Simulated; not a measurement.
# Quasiparticle gap of TeWS (2H monolayer)

Wanted: the gap of TeWS (2H monolayer) with a many-body correction, and the time that it takes.

Method: PBE, then G0W0 on it, plane waves, PAW.

### Step 1. The structure

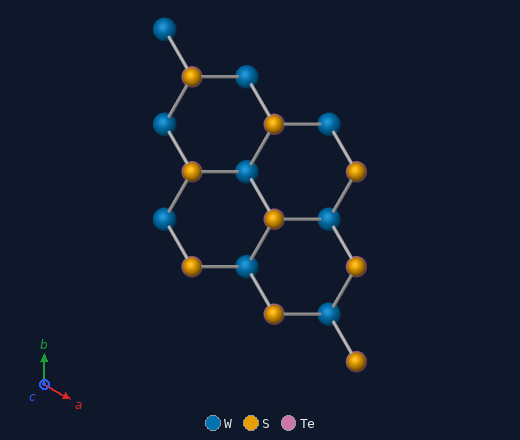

The starting structure, seen from above (tungsten blue, sulfur orange, tellurium pink). 3×3×1 cells are drawn.

The cell holds 3 atoms: 1 W, 1 S and 1 Te. Cell: a = 3.367 Å, b = 3.367 Å, c = 34.000 Å, α = 90.0°, β = 90.0°, γ = 120.0°. Vacuum lies along c.

The start is a generated structure, not a measured one. At the settings of the band run the largest force is still 0.12 eV/Å. Spin-orbit coupling is left out unless a step names it. The Coulomb interaction is cut off across the vacuum.

### Step 2. Relaxing the structure

The structure is relaxed first.

This step: DFT, PBE-D3(BJ), plane waves, PAW; PAW set soft_1.

Input file input.yaml:

```yaml
crystal:
  lattice:
    - [3.3675, 0.0, 0.0]
    - [-1.68375, 2.9163405472, 0.0]
    - [0.0, 0.0, 34.0]
  atoms:
    - { symbol: W, position: [0.3333333333, 0.6666666667, 0.5] }
    - { symbol: S, position: [0.6666666667, 0.3333333333, 0.5497058823] }
    - { symbol: Te, position: [0.6666666667, 0.3333333333, 0.4502941177] }
  periodic: [true, true, false]
kpoints:
  mp_grid: { grid: [9, 9, 1] }
hamiltonian:
  xc: pbe
  dispersion: d3bj
  pseudopotentials: { kind: paw, paw: { folder: soft_1 } }
scf:
  occupations: { method: fermi_dirac, width: 0.02 }
relax:
  f_tol: 0.01
  max_steps: 100
  cell: {}
```

Command:

```console
> dft run input.yaml --threads 4 --pin off --max-ram 17510MiB --backend cpu --events-out ev --progress --plain --runs-dir out
```

Numbers of over 12 decimals in the logs are rounded to 6 here.

Output:

```text
Engine: dft, aarch64-unknown-linux-gnu
Pseudopotentials: kind: paw
Pseudopotential: W, paw, valence charge 14, recommended cutoff 420 eV (normal), soft_1/W.paw
Pseudopotential: S, paw, valence charge 6, recommended cutoff 420 eV (normal), soft_1/S.paw
Pseudopotential: Te, paw, valence charge 16, recommended cutoff 420 eV (normal), soft_1/Te.paw
Functional definition: PBE
  parameter kappa = 0.804
  parameter beta = 0.066725
  exchange = pbe_x(kappa = kappa, mu = beta*pi^2/3)
  correlation = pbe_c(beta = beta)
Crystal: 3 atoms, lattice volume = 333.906 Å³
Basis set: ecut = 420 eV, 6581 PW (Γ), exchange–correlation on 48×48×480 points (8 copies of the dense FFT grid, shifted against one another)
Bands: 22, of which v1, the nominal top of the filled ones, is band 18 counted from 1 (17 counted from 0)
Symmetry: 6 space group operations
Space group: P3m1 (ITA 156), of the structure as read, at distance tolerance 6.9e-5 Å
k-points: 12 of 81 (time reversal used)
Non-local potential: W, projectors of the file, l = 0: 3, l = 1: 2, l = 2: 2, l = 3: 1
Non-local potential: S, projectors of the file, l = 0: 2, l = 1: 2, l = 2: 1
Non-local potential: Te, projectors of the file, l = 0: 2, l = 1: 2, l = 2: 2, l = 3: 1
PAW form: soft (Blöchl's): semilocal exchange-correlation on the pseudo side does not see the compensation charge
PAW one-centre angular grid: W, 590 points (default); XC on 64 Gauss nodes
PAW one-centre angular grid: S, 110 points (default); XC on 64 Gauss nodes
PAW one-centre angular grid: Te, 590 points (default); XC on 64 Gauss nodes
Initial density: superposition of atomic densities (neutral atoms: chi_scale 0, normalization atom)
Initial wavefunctions: pseudopotential atomic-orbital guess
Functional: x = pbe(κ = 0.804, μ = 0.219515), c = pbe(β = 0.066725)
SCF iter   1: F=—  HF=-18269.930417 eV  |F-HF|=—  |Δ(HF+E_count)|=         —  Δρ=1.57e-2  dr2=2.06e0  ethr=3.10e-3  ⟨swp⟩=19.9  Hψ=2628  notcnv=0
preconditioner: auto → Resta (q_TF=auto, 1.882 Å⁻¹)  ε∞=2.2  [insulator: Δε(μ)=1.324 eV  Ē_g=7.975 eV  σ=0.020 eV  W_gap=1.00  n_scr=20 (ndim 8)  ℏωp=8.6 eV  f_vac=0.775  D(μ)=0.00/eV (n_scr^D=0)  ε∞_Penn≈2.2  vacuum switching on, ρ_ref=4.6e-3 e/Å³]
SCF iter   2: F=—  HF=-18269.870456 eV  |F-HF|=—  |Δ(HF+E_count)|=   6.00e-2  Δρ=1.04e-2  dr2=3.46e0  ethr=3.10e-3  ⟨swp⟩=5.3  Hψ=744  notcnv=0
SCF iter   3: F=—  HF=-18269.627728 eV  |F-HF|=—  |Δ(HF+E_count)|=   2.43e-1  Δρ=7.37e-3  dr2=6.01e-1  ethr=3.10e-3  ⟨swp⟩=4.6  Hψ=577  notcnv=0
SCF iter   4: F=—  HF=-18269.575499 eV  |F-HF|=—  |Δ(HF+E_count)|=   5.22e-2  Δρ=3.09e-3  dr2=8.53e-2  ethr=1.67e-3  ⟨swp⟩=2.6  Hψ=454  notcnv=0
SCF iter   5: F=—  HF=-18269.569063 eV  |F-HF|=—  |Δ(HF+E_count)|=   6.44e-3  Δρ=1.33e-3  dr2=5.70e-3  ethr=2.37e-4  ⟨swp⟩=4.2  Hψ=556  notcnv=0
SCF iter   6: F=—  HF=-18269.568983 eV  |F-HF|=—  |Δ(HF+E_count)|=   8.03e-5  Δρ=5.03e-4  dr2=5.63e-4  ethr=1.58e-5  ⟨swp⟩=3.4  Hψ=626  notcnv=0
SCF iter   7: F=—  HF=-18269.569056 eV  |F-HF|=—  |Δ(HF+E_count)|=   7.27e-5  Δρ=1.29e-4  dr2=5.87e-5  ethr=1.56e-6  ⟨swp⟩=3.4  Hψ=537  notcnv=0
SCF iter   8: F=—  HF=-18269.569040 eV  |F-HF|=—  |Δ(HF+E_count)|=   1.61e-5  Δρ=3.32e-5  dr2=3.20e-6  ethr=1.63e-7  ⟨swp⟩=3.0  Hψ=483  notcnv=0
SCF iter   9: F=—  HF=-18269.569042 eV  |F-HF|=—  |Δ(HF+E_count)|=   2.19e-6  Δρ=6.42e-6  dr2=1.01e-7  ethr=8.88e-9  ⟨swp⟩=3.4  Hψ=573  notcnv=0
SCF iter  10: F=-18269.569042 eV  HF=-18269.569042 eV  |F-HF|=2.82e-9  |Δ(HF+E_count)|=   4.14e-8  Δρ=1.55e-6  dr2=9.28e-9  ethr=2.78e-10  ⟨swp⟩=7.9  Hψ=1324  notcnv=0
SCF 1 converged in 10 iterations: F = -18269.569042 eV  dr2 = 9.28e-9
  greatest PAW one-centre occupation: 0.999 electrons in one spin orbital (limit 2), on the W atom at site 0 (counted from 0), in its partial waves of l = 0
relax step   1: F+E_penalty+E_count = -18269.56904180 eV  Δ(F+E_penalty+E_count) = +0.000e0 eV  max|allowed force component| = 5.847e0 eV/Å  Δτ_max = 0.0000 Å  P = +0.940 N/m  Ω = 333.906 Å³  fix = [c, alpha, beta]  reactions: c +0.000 N/m  (10 SCF iters, dr2 threshold 1.00e-7 eV, accepted)
[...]
relax step   2: F+E_penalty+E_count = -18270.10119465 eV  Δ(F+E_penalty+E_count) = -5.322e-1 eV  max|allowed force component| = 1.718e0 eV/Å  Δτ_max = 0.1950 Å  P = -2.286 N/m  Ω = 334.198 Å³  energy of the carried Pulay correction = -1.501e-5 eV  fix = [c, alpha, beta]  reactions: c -0.000 N/m  (9 SCF iters, dr2 threshold 3.00e-7 eV, accepted)
[...]
relax step   3: F+E_penalty+E_count = -18270.18569077 eV  Δ(F+E_penalty+E_count) = -8.450e-2 eV  max|allowed force component| = 4.122e-1 eV/Å  Δτ_max = 0.0427 Å  P = -0.928 N/m  Ω = 327.980 Å³  energy of the carried Pulay correction = +3.079e-4 eV  fix = [c, alpha, beta]  reactions: c -0.000 N/m  (9 SCF iters, dr2 threshold 3.00e-7 eV, accepted)
[...]
relax step   4: F+E_penalty+E_count = -18270.19202581 eV  Δ(F+E_penalty+E_count) = -6.335e-3 eV  max|allowed force component| = 1.514e-1 eV/Å  Δτ_max = 0.0277 Å  P = +0.207 N/m  Ω = 326.713 Å³  energy of the carried Pulay correction = +3.743e-4 eV  fix = [c, alpha, beta]  reactions: c +0.000 N/m  (8 SCF iters, dr2 threshold 3.00e-7 eV, accepted)
[...]
relax step   5: F+E_penalty+E_count = -18270.19296315 eV  Δ(F+E_penalty+E_count) = -9.373e-4 eV  max|allowed force component| = 7.465e-3 eV/Å  Δτ_max = 0.0093 Å  P = +0.015 N/m  Ω = 326.365 Å³  energy of the carried Pulay correction = +3.927e-4 eV  fix = [c, alpha, beta]  reactions: c +0.000 N/m  (6 SCF iters, dr2 threshold 3.00e-7 eV, accepted)
[...]
relax step   6: F+E_penalty+E_count = -18270.19257912 eV  Δ(F+E_penalty+E_count) = +3.840e-4 eV  max|allowed force component| = 7.067e-3 eV/Å  Δτ_max = 0.0000 Å  P = +0.014 N/m  Ω = 326.365 Å³  fix = [c, alpha, beta]  reactions: c +0.000 N/m  stress off target by 1.43e-2 N/m on what of the cell is left free  SCF on the basis re-selected at this cell (its energy is not comparable with the rows above)  (7 SCF iters)
basis re-selected at this cell: Δ(F+E_penalty+E_count) = +3.840e-4 eV, ΔP = -0.001 N/m vs the last step (what re-selecting the basis moved, of the pressure what is left beyond the Pulay correction that the steps carried, after the strain that the cell walked since its last selection, with what the two solves' SCF thresholds leave and, on support functions, any second-order correction that the steps lacked; it is no m [...]
SCF converged after 7 iterations
Free energy (F): -18270.192579 eV
Harris-Foulkes:  -18270.192579 eV  (|F-HF|=1.27e-10)
Internal energy: -18270.192579 eV  (E = F + TS)
E sigma→0 (E₀):  -18270.192579 eV
Fermi energy:    -4.358536 eV
--- Per-component energies (eV) ---
  E_band       = -1018.624527
  E_kinetic    = 701.033182
  E_local      = -86758.076618  (includes V_loc(G=0)·N_el)
  E_nonlocal   = 76.084936
  E_hartree    = 42973.903456
  E_xc         = -479.079403
  E_vxc        = -416.132935  (∫ρ·V_xc dr)
  E_paw        = -13858.460800  (= ΣΔE_a)
  E_vpaw       = -569.339631  (= ΣTr[D̂ρ^β])
  E_aug_tail   = 0.000235  (compensation charges beyond the density's cutoff)
  E_ewald      = 39075.454893
  E_disp       = -1.052460  (pairwise vdW)
  E_smearing   = -0.000000  (= −TS)
  E_closure    = 0.000000  (closes the sum)
  Σ components = -18270.192579   (vs F -18270.192579, Δ=0.00e0)
--- Forces (eV/Å), atoms counted from 1 ---
  atom   1  W      0.00000000     0.00000000    -0.00164418
  atom   2  S      0.00000000     0.00000000    -0.00542299
  atom   3  Te    -0.00000000    -0.00000000     0.00706759
  max |Σ_I F_I| component: 4.13e-7 eV/Å
--- 2D stress c σ (N/m, compression-positive) ---
        0.014298      -0.000000      -0.000000
        0.000000       0.014298      -0.000000
       -0.000000      -0.000000       0.000000
  P = ½ c Tr σ = 0.0143 N/m
--- Relaxed structure (5 steps of the walk, 5 accepted, 1 SCFs on fresh bases) ---
  F+E_penalty+E_count = -18270.19257912 eV   max|allowed force component| = 7.067e-3 eV/Å   (the final SCF, on the basis selected at the relaxed cell)
  cell:  # Å, volume = 326.3654 Å³
    - [3.329257, 0.0, 0]
    - [-1.664628, 2.883221, 0]
    - [0, 0, 34.0]
  atoms:
    - { symbol: W, position: [0.333333, 0.666667, 0.504227] }
    - { symbol: S, position: [0.666667, 0.333333, 0.547999] }
    - { symbol: Te, position: [0.666667, 0.333333, 0.447775] }
```

Wall time 14 s (4 threads of Arm Neoverse V2, shared host); peak memory 0.59 GiB.

The steps of the relaxation:

| step | energy less that of the first step (eV) | largest force component (eV/Å) | volume (Å³) |
| --- | --- | --- | --- |
| 1 | 0.0000 | 5.8474 | 333.91 |
| 2 | -0.5322 | 1.7181 | 334.20 |
| 3 | -0.6166 | 0.4122 | 327.98 |
| 4 | -0.6230 | 0.1514 | 326.71 |
| 5 | -0.6239 | 0.0075 | 326.37 |
| 6* | -0.6235 | 0.0071 | 326.37 |

Relaxation steps marked * repeat the geometry before them on a plane-wave basis chosen anew for their cell, so energy and pressure can jump there.

Forces are held to the 6 operations that the run works with; a distortion that breaks them can't arise in this run.

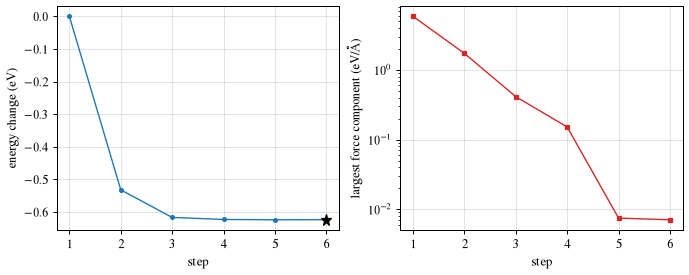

Energy and largest force along the relaxation. Stars mark steps on a basis chosen anew.

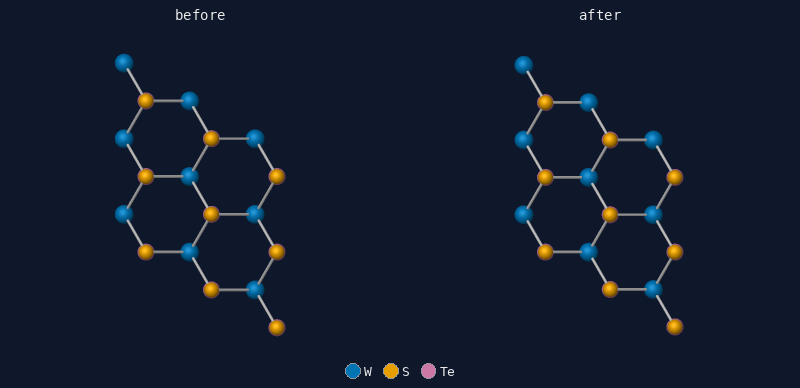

The structure before and after the relaxation, drawn at the same scale.

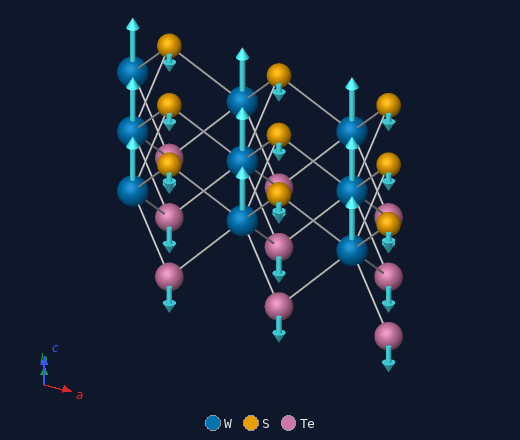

Displacements in the relaxation, exaggerated, measured against the changing cell; the longest in the cell stands for 0.14 Å. 3×3×1 cells are drawn.

| cell as run | before | after | change |
| --- | --- | --- | --- |
| a (Å) | 3.367 | 3.329 | -1.1 % |
| b (Å) | 3.367 | 3.329 | -1.1 % |

The atoms that moved most (Å, along periodic axes as changes of fractional coordinates times the final cell, across vacuum about the mean position):

| atom | dx | dy | dz | length |
| --- | --- | --- | --- | --- |
| W1 | 0.000 | 0.000 | 0.144 | 0.144 |
| Te3 | 0.000 | 0.000 | -0.086 | 0.086 |
| S2 | 0.000 | 0.000 | -0.058 | 0.058 |

Final coordinates:

```xyz
3
Lattice="3.3293 0.0000 0.0000 -1.6646 2.8832 0.0000 0.0000 0.0000 34.0000" Properties=species:S:1:pos:R:3
W     0.0000    1.9221   17.1437
S     1.6646    0.9611   18.6320
Te    1.6646    0.9611   15.2243
```

### Step 3. The PBE band structure

Levels along a band path and on the mesh show where this functional puts the band edges.

This step: DFT, PBE, plane waves, PAW; PAW set soft_1.

The cell differs from the one that the last finished run ended in (c 34.000 → 30.000 Å).

Input file input.yaml:

```yaml
crystal:
  lattice:
    - [3.3292565399, 0.0, 0.0]
    - [-1.6646282699, 2.8832207392, 0.0]
    - [0.0, 0.0, 30.0]
  atoms:
    - { symbol: W, position: [0.3333333333, 0.6666666667, 0.5071854417] }
    - { symbol: S, position: [0.6666666667, 0.3333333333, 0.5567934964] }
    - { symbol: Te, position: [0.6666666667, 0.3333333333, 0.4432065036] }
  periodic: [true, true, false]
kpoints:
  mp_grid: { grid: [6, 6, 1] }
  band_path:
    path:
      - [0, 0, 0]
      - [0.5, 0, 0]
      - [0.3333333333333, 0.3333333333333, 0]
      - [0, 0, 0]
    npoints: 10
hamiltonian:
  xc: pbe
  pseudopotentials: { kind: paw, paw: { folder: soft_1 } }
scf:
  occupations: { method: fermi_dirac, width: 0.02 }
  n_extra_bands: 5
output:
  eigenvalues: true
  forces: true
  stress: true
  write_density: true
  write_potential: true
  elf: true
  volumetric_format: npy
```

Output:

```text
[...]
Crystal: 3 atoms, lattice volume = 287.969 Å³
Basis set: ecut = 420 eV, 5705 PW (Γ), exchange–correlation on 48×48×432 points (8 copies of the dense FFT grid, shifted against one another)
Bands: 23, of which v1, the nominal top of the filled ones, is band 18 counted from 1 (17 counted from 0)
Symmetry: 6 space group operations
[...]
k-points: 7 of 36 (time reversal used)
[...]
SCF iter   1: F=—  HF=-18269.649668 eV  |F-HF|=—  |Δ(HF+E_count)|=         —  Δρ=1.73e-2  dr2=3.64e0  ethr=3.10e-3  ⟨swp⟩=18.0  Hψ=1534  notcnv=0
[...]
SCF iter  11: F=-18269.138891 eV  HF=-18269.138891 eV  |F-HF|=2.25e-9  |Δ(HF+E_count)|=   6.86e-8  Δρ=1.12e-6  dr2=3.76e-9  ethr=2.78e-10  ⟨swp⟩=29.1  Hψ=1893  notcnv=0
SCF 1 converged in 11 iterations: F = -18269.138891 eV  dr2 = 3.76e-9
[...]
NSCF: frozen V_eff on 31 k-points
SCF converged after 11 iterations
Free energy (F): -18269.138891 eV
[...]
Internal energy: -18269.138891 eV  (E = F + TS)
E sigma→0 (E₀):  -18269.138891 eV
Fermi energy:    -4.373718 eV
[...]
--- Forces (eV/Å), atoms counted from 1 ---
  atom   1  W      0.00000000     0.00000000     0.02041725
  atom   2  S      0.00000000     0.00000000     0.10069786
  atom   3  Te     0.00000000    -0.00000000    -0.12112035
  max |Σ_I F_I| component: 5.23e-6 eV/Å
--- 2D stress c σ (N/m, compression-positive) ---
        1.855882       0.000000       0.000000
        0.000000       1.855882       0.000000
        0.000000       0.000000       0.000000
  P = ½ c Tr σ = 1.8559 N/m
--- Band table (eV; the first three rows and the last of 7) ---
  k-point 0: bands = [... 14 lower, -7.8089, -5.8757, -5.8757, -5.0406, -2.2733 (-2.2733°), -2.2733 (-2.2733°), -1.4348, -1.2297, ... 1 higher]
  k-point 1: bands = [... 14 lower, -7.7311, -6.6027, -6.1315, -5.3094, -2.9610, -2.3175, -2.2893, -1.3417, ... 1 higher]
  k-point 2: bands = [... 14 lower, -8.0011, -7.2186, -6.0939, -5.9095, -3.4129, -2.7989, -1.6510, -0.8981, ... 1 higher]
  k-point 6: bands = [... 14 lower, -8.6826, -8.5128, -7.2454, -5.2910, -3.6183, -2.5828, -1.6385, -0.3217, ... 1 higher]
  ° read free of the cell's end (the report's vacuum.weakly_bound_levels)
```

The job ended after 4 s (4 threads; peak memory 0.55 GiB; 15 s of CPU time).

This step gave:

| Item | Value |
| --- | --- |
| filled bands | 18 |
| gap | 1.347 eV |
| valence top at | Γ |
| conduction bottom at | k = (0.200, 0.200, 0.000) |
| least direct gap | 1.673 eV |
| cell height | 30 Å |
| thickness between outer atoms | 3.408 Å |
| ionisation potential (top face) | 5.755 eV |
| electron affinity (top face) | 4.408 eV |

Over mesh and path the gap is 1.347 eV, from k = Γ to k = (0.200, 0.200, 0.000). The least direct gap found is 1.673 eV, at k = (0.333, 0.333, 0.000). On the 6×6×1 mesh alone the same run gives 1.370 eV, so that mesh misses an edge of PBE: 1.370 − 1.347 = +0.023 eV.

The electronic bands at the labelled points (eV, zero at the top of the highest nominally filled band):

| point | band 15 | band 16 | band 17 | band 18 | band 19 | band 20 | band 21 | band 22 |
| --- | --- | --- | --- | --- | --- | --- | --- | --- |
| Γ | -2.77 | -0.84 | -0.84 | 0.00 | 2.77 | 2.77 | 3.61 | 3.81 |
| M | -3.18 | -2.20 | -0.93 | -0.65 | 2.15 | 2.30 | 3.26 | 4.25 |
| K | -3.64 | -3.47 | -2.20 | -0.25 | 1.42 | 2.46 | 3.40 | 4.72 |
| Γ | -2.77 | -0.84 | -0.84 | 0.00 | 2.77 | 2.77 | 3.61 | 3.81 |

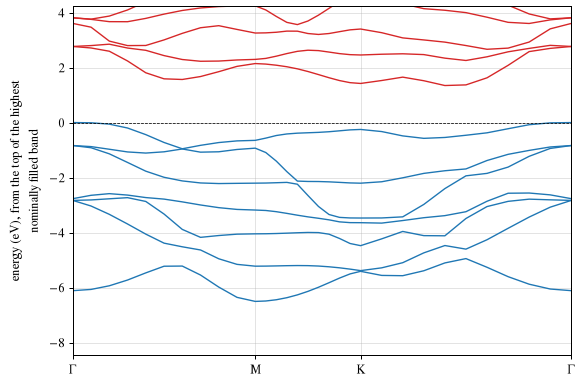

Electronic bands along the path; lines of filled and empty bands in two colours.

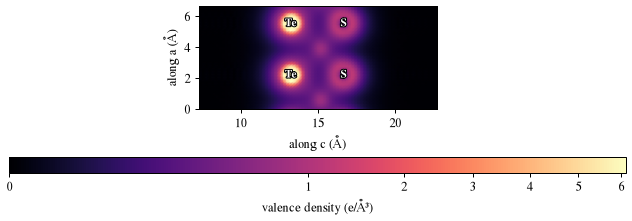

Valence density in the ca plane at fractional y = 0.333, with atoms of S and Te within 0.2 Å of it. It is the smooth field of the valence electrons, not physical close to the nuclei. The colour scale is stretched toward low values. The far vacuum is left out of the map.

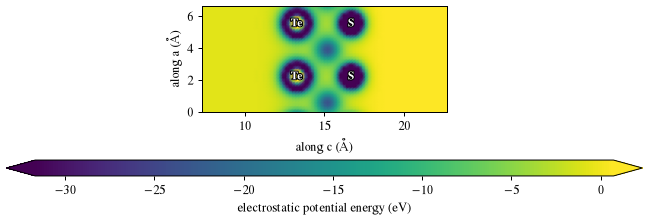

Electrostatic potential energy in the ca plane at fractional y = 0.333, with atoms of S and Te within 0.2 Å of it. With pseudopotentials it is smooth inside the atoms' cores, unlike the true potential. The far vacuum is left out of the map.

(Part 1 of 2 ends here.)

[Paths, hosts, dates, memory and timing lines, banners, echoed tables and standing remarks are left out of the program output.]

[Logs are printed without paths, hosts, clocks, repeated set-up lines and the standing remarks that a program may print on its own settings, such as how far it seeks lower states.]

[Runs of the session that timed out or met a known fault of the program may be left out.]

[Cells called generated may have been cut or substituted from an entry of the Crystallography Open Database or the Materials Project.]

[Hosts, paths, dates, database ids (printed as entryN), source tags and the programs' standing remarks are cut or masked in the printed files.]
